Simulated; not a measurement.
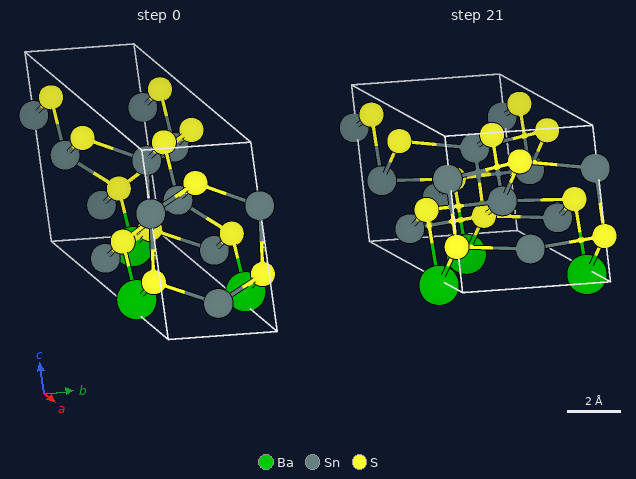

The structure of a crystal of BaSn3S4 (built on the MgZn3O4-8 type type) before (left) and after (right) a relaxation, at one scale.

A ball-and-stick model of the conventional cell (2 times the calculation's cell), seen slightly off an axis. Lengths and directions refer to the drawn axes.

All numbers below come from DFT, PBEsol, plane waves, PAW. Set-up: plane-wave cutoff 420 eV; k-point mesh 6 × 6 × 4; occupations fermi dirac; smearing width 0.03 eV; no spin polarisation; cell and atoms relaxed; force threshold 0.01 eV/Å; at most 120 steps.

Summarise the run.

Answer. The run was cut off at its time limit before the relaxation converged, so the last structure is only a point on the way. The energy falls by 4.987 eV per cell of the calculation in 19 accepted moves (21 points after the start). The largest force component goes from 2.5 to 0.026 eV/Å. The pressure goes from 14.06 to 0.07 GPa. The line search rejected the trial step at point 14 of the run. The SCF was repeated once at an unchanged geometry on a basis and grid sized afresh for the cell, which shifted the energy by 0.173 eV per cell of the calculation at most. A Sn atom moves most relative to the cell: 0.72 Å roughly along [−1 0 −3]. Largest moves by element: Sn 0.72 Å, Ba 0.69 Å, S 0.63 Å. Cell: a 15.610 → 12.501 Å (−19.9 %), b 4.307 → 5.843 Å (+35.7 %), c 7.432 → 6.022 Å (−19.0 %), β 118.4° → 108.4°. Volume −5.0 %. Some distances before and after: Ba–S 5.011 → 3.077 Å, S–Sn 4.267 → 2.733 Å, Ba–S 4.218 → 3.163 Å, Ba–S 2.608 → 3.140 Å. New bonds form: Ba–S (4.22 → 3.16 Å), Ba–S (5.01 → 3.08 Å), S–Sn (4.27 → 2.73 Å). Among the angles between lasting bonds that change: Sn–S–Sn 110.9° → 168.2°, S–Sn–S 110.9° → 168.2°, S–Sn–S 110.7° → 167.4°. The space group stays Cm (No. 8). Cost: 5.7 min on 4 threads of Arm Neoverse V1, on a shared host, peak memory 0.82 GiB.
